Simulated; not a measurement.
# Electron bands of SnSiH₂

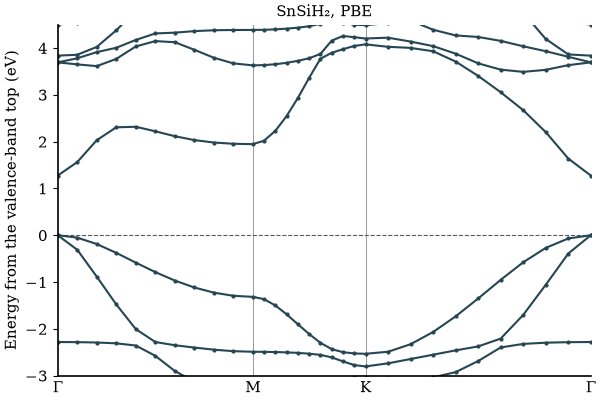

A single layer of SnSiH₂ with a hexagonal cell, 4.0 Å from its lowest to its highest nuclei, a = 4.310 Å in the plane. The plot shows bands computed with PBE (a plane-wave cutoff of 420 eV and 6 × 6 × 1 k-points). Dots are the computed points. Zero is the top of the valence band.

Both band edges lie at Γ on this path. The gap is 1.27 eV and direct on this path, to within 0.01 eV. PBE as a rule gives too small a gap, so the measured one is probably larger. Spin–orbit coupling is left out.

```
point  highest filled (eV)  lowest empty (eV)  difference (eV)
    Γ                 0.00               1.27             1.27
    M                −1.32               1.95             3.26
    K                −2.53               4.08             6.61
```

Run time: 8.1 s on 4 threads of Arm Neoverse N1, shared host (SCF and bands, PBE, SiSnH2, 4 atoms, k-mesh 6×6×1, cutoff 420 eV).
